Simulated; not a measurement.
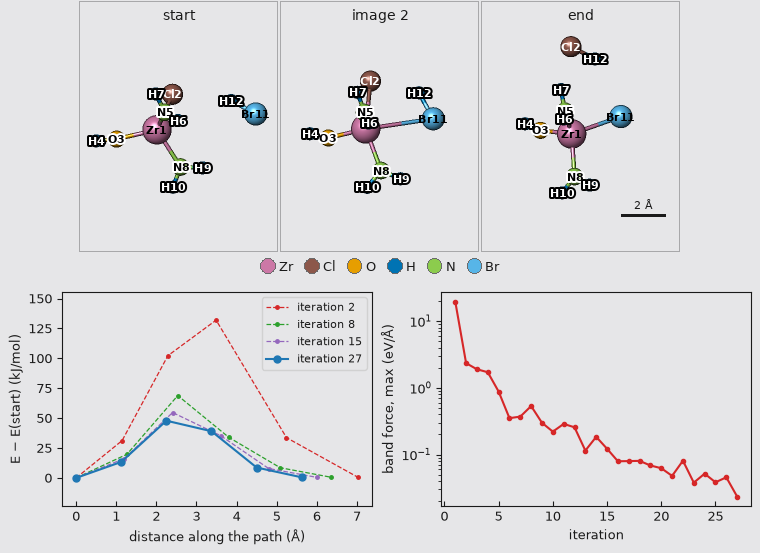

NEB run on ZrN₂H₆OBrCl, made up at the start of ZrN2H5OCl and HBr. Images are numbered from 0 (start) to 5 (end). The plot follows the band through its iterations. A ball-and-stick model, seen at a tilt.

Level of theory: RHF/def2-SVP. Set-up: 4 movable images; no climbing image; force threshold 0.03 eV/Å; iteration limit 60; starting path through a guess of the saddle point.

Q: Did the band converge, and can the barrier be trusted?

A: The run is converged, with reservations. The band converged in 27 iterations. The largest component of the band force went from 20 to 0.023 eV/Å. No image climbed, so unless symmetry puts the highest image on the saddle point, the true maximum along this path can be higher. The first iteration put the highest image at 354.6 kJ/mol. Forward barrier 47.9 kJ/mol, backward barrier 47.3 kJ/mol, with image 2 at the top; the reaction energy is +0.5 kJ/mol.

Limits of the set-up: the start holds two separate molecules, 2.7 Å apart at their closest, whose relative position is a soft coordinate and is computed without a dispersion correction; Hartree-Fock leaves out electron correlation.

Cost: 4.3 min on 4 threads of Arm Neoverse V2, with other jobs on the host, peak memory 0.48 GiB.
